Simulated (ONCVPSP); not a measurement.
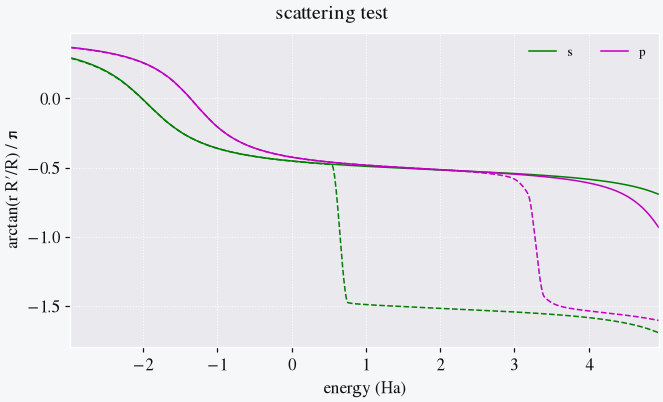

Unwrapped phase arctan(r R′/R) in units of π against energy, all-electron (solid) and pseudo (dashed); the pseudo phase is matched to the all-electron one at the reference energy. Here R(r) is the radial function. A near-vertical step is a level narrower than the spacing of the points behind the curves.

ONCVPSP 4.0.1 input (lines: element, Z, core and valence counts, functional; n l f; lmax; l rc ep ncon nbas qcut; lloc lpopt rc5 dvloc0; l nproj debl; icmod fcfact rcfact), PBE, scalar-relativistic:

```
  I 53.00    9    2        4      upf
    1    0    2.00
    2    0    2.00
    2    1    6.00
    3    0    2.00
    3    1    6.00
    3    2   10.00
    4    0    2.00
    4    1    6.00
    4    2   10.00
    5    0    2.00
    5    1    3.00
    1
    0    1.75    0.00    3    6    3.80
    1    1.90    0.00    3    7    3.50
    4    5    1.45    1.00
    0    2    3.80
    1    2    1.80
    3    4.75    1.50
```

Over which energies does the pseudo-atom scatter like the all-electron atom (phases within 0.05 rad)?

s: up to about 0.6 Ha; p: up to about 2.8 Ha.

What does the plot say about ghosts?

Going away from the reference energies, the phases part by more than π/2 in: s at about 0.7 Ha (above its reference energy, pseudo phase lower, at the flagged ghost); p at about 3.3 Ha (above its reference energy, pseudo phase lower, at the flagged ghost). Such a step is either a state that only one of the two atoms has or an ordinary level shifted in energy. The separate test gives: no bound ghost flagged; GHOST(+) flagged for s at 18.8 eV, p at 91.4 eV.

Run time: the ONCVPSP run behind this took 2.9 s of wall time on one thread (processor not recorded).
